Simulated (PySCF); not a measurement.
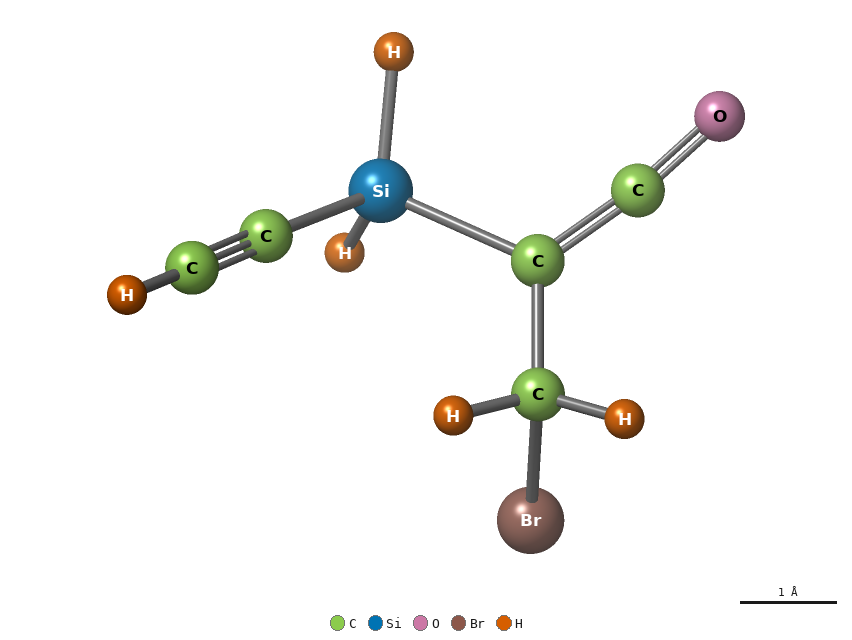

Multiple sticks mark multiple bonds (one Kekulé form).

Computed geometry: GFN2-xTB optimisation. No frequency run is at hand to confirm it as a minimum.

Description:

Formula C5H5BrOSi. As SMILES it reads `C#C[SiH2]C(=C=O)CBr`. It has no ring. Among its groups: alkyne, C–Br bond, Si–H bond. This geometry has C1 symmetry. Coordination: 3 C linear; 1 Si tetrahedral; 1 C trigonal planar; 1 C tetrahedral.

The parts below concern this one geometry. Atoms keep their numbers from picture to picture.

Spin–spin coupling

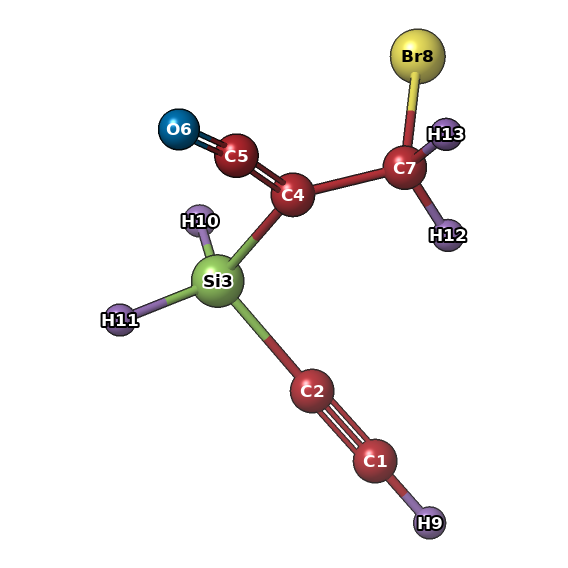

No frequency run is at hand to confirm it as a minimum. Method: B3LYP/pcJ-1 (pcSseg-1 on Br) indirect spin-spin coupling, non-relativistic, gas phase (PySCF 2.14.0). Isotopes: 13C, 1H, 17O, 29Si.

Give the spin–spin coupling constants of these pairs, with the number of bonds between them: C2/Si3, Si3/H11, Si3/H10, Si3/C4, C1/Si3, Si3/C5, Si3/C7, Si3/H12, Si3/H13, Si3/O6, Si3/H9.

```tsv
pair	bonds apart	J (Hz)
C2, Si3	1	−98.1
Si3, H11	1	−249.2
Si3, H10	1	−269.0
Si3, C4	1	−59.7
C1, Si3	2	−20.5
Si3, C5	2	−7.1
Si3, C7	2	0.7
Si3, H12	3	−6.5
Si3, H13	3	−9.4
Si3, O6	3	0.9
Si3, H9	3	−5.0
```

Quadrupole coupling

No frequency run is at hand to confirm it as a minimum. Electric field gradients from the ground-state density, B3LYP/pcJ-1 (pcSseg-1 on Br) (PySCF 2.14.0), non-relativistic apart from any core potentials.

Give the largest field-gradient component, the quadrupole coupling constant and the asymmetry for 17O at O6 (Q = −25.6 mb), 79Br at Br8 (Q = 313 mb).

| atom | V_zz (a.u.) | e²qQ/h (MHz) | η |
| --- | --- | --- | --- |
| O6 | −0.946 | 5.69 | 0.32 |
| Br8 | 7.702 | 566.4 | 0.03 |

Dipole moment

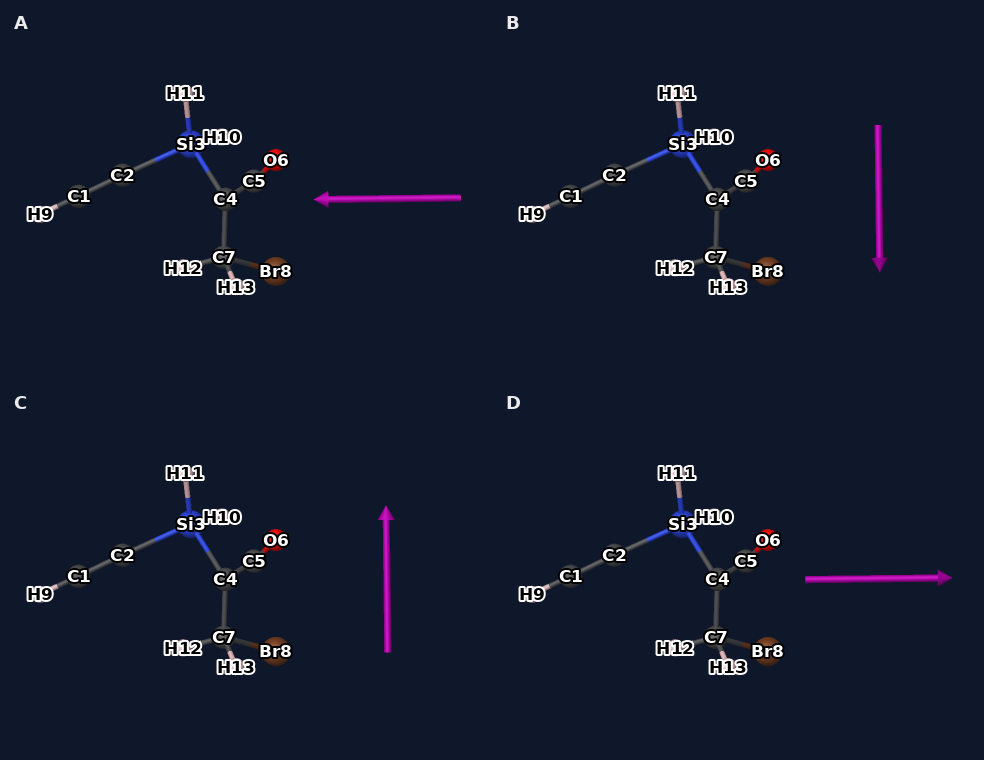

The same molecule four times, each with an arrow. No frequency run is at hand to confirm it as a minimum. Method: B3LYP/pcJ-1 (pcSseg-1 on Br), gas phase (PySCF 2.14.0).

Which arrow points along the dipole moment, from the negative to the positive end?

A. The dipole moment is 2.20 D; it points from the side of O6, Br8 to the side of H9 (the outermost atoms at the two ends).

The geometry is semi-empirical. Around Br, Si such bond lengths and angles can be off by a tenth of an ångström or more and by several degrees, and values that hang on the shape move with them.

The PySCF run behind this (13 atoms in its input) took 2.8 min of wall time on one thread of Arm Neoverse N1, with a peak memory of 1.2 GiB. The host was shared with other jobs, which can slow a run.
